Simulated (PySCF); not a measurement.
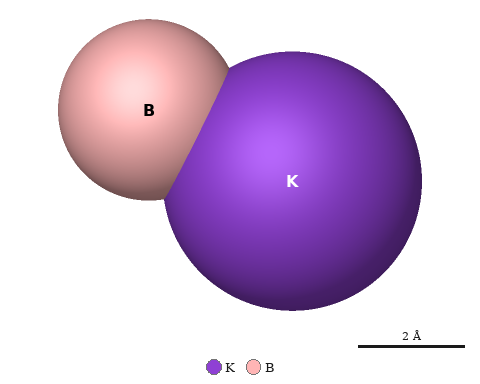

A diatomic species, drawn at its M06-2X/def2-SVPD (UKS) bond length. State: charge −1, doublet. Singly occupied orbitals: π↑. Program: PySCF 2.14.0; K def2-SVPD, B def2-SVPD; non-relativistic.

Give the equilibrium distance, the harmonic wavenumber and the dissociation energy to ground-configuration atoms with M06-2X/def2-SVPD (UKS); MP2/def2-SVPD (ROHF); PBE0/def2-SVPD (UKS); r2SCAN/def2-SVPD (UKS).

The species is KB⁻.

```tsv
level	r_e (Å)	ω_e (cm⁻¹)	D_e (eV)
M06-2X/def2-SVPD (UKS)	3.040	218	1.01
MP2/def2-SVPD (ROHF)	3.245	148	0.32
PBE0/def2-SVPD (UKS)	3.037	217	1.11
r2SCAN/def2-SVPD (UKS)	3.060	214	1.31
```

The determinant isn't a pure spin state (⟨S²⟩ up to 1.60).
